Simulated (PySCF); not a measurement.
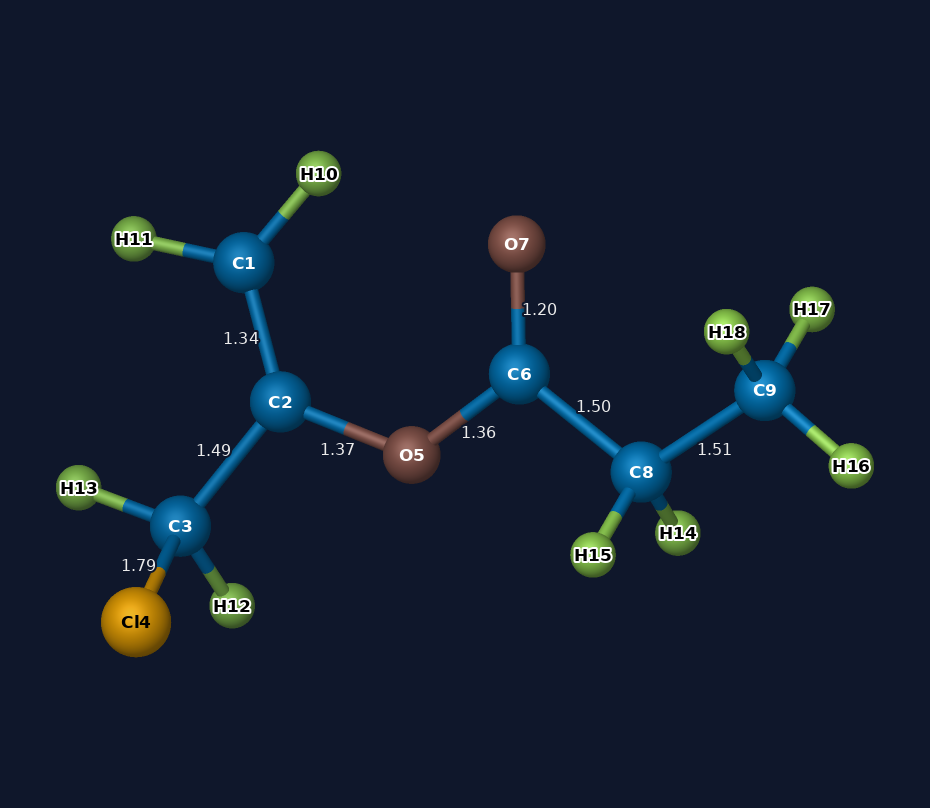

Bond lengths are marked in Å; every bond is drawn as one stick. The geometry was computed by an optimisation with PBE0-D3(BJ)/def2-SVP. No frequency run is at hand to confirm it as a minimum.

Assign a bond order to each marked bond.

Answer. C1–C2 double; C2–C3 single; C2–O5 single; C3–Cl4 single; O5–C6 single; C6–O7 double; C6–C8 single; C8–C9 single.

Write the SMILES.

Answer. C=C(CCl)OC(=O)CC

Cost: the PBE0-D3(BJ)/def2-SVP geometry optimisation behind this (18 atoms in its input) took 3.3 min (wall time) on one thread (processor not recorded).
